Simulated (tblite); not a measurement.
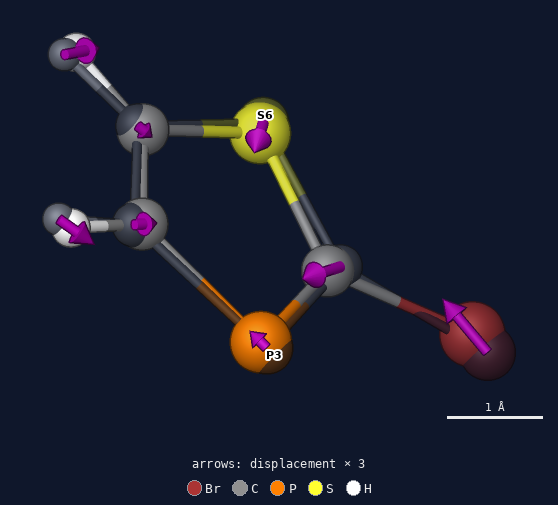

A relaxation of C$_{3}$H$_{2}$BrPS. The starting structure is drawn faded, the final one solid; purple arrows show the displacements, 3 times their true length. The two geometries are superimposed by the best rigid fit.

A ball-and-stick model, seen from a free direction.

Level of theory: tblite 0.8.0, GFN2-xTB geometry optimisation, gas phase. 

**Describe the change and its energy.**

After 21 geometry steps the energy has fallen by 37.0 kcal/mol. The atom that moves furthest after the best rigid fit is the Br atom (0.25 Å). By element the largest moves are Br 0.25 Å, C 0.23 Å, H 0.20 Å, S 0.17 Å, P 0.09 Å. Some distances before and after: C–P 1.948 → 1.718 Å, C–S 1.886 → 1.714 Å, C–P 1.913 → 1.766 Å, C–S 1.810 → 1.729 Å. Bond angles that change, for instance: Br–C–S 129.9° → 117.1°, Br–C–P 113.8° → 123.7°, C–C–H 116.3° → 125.9°.

Timing: the GFN2-xTB geometry optimisation behind this (8 atoms in its input) took 0.14 s of wall time on one thread of Arm Neoverse V1, with a peak memory of 0.18 GiB. The host was shared with other jobs.
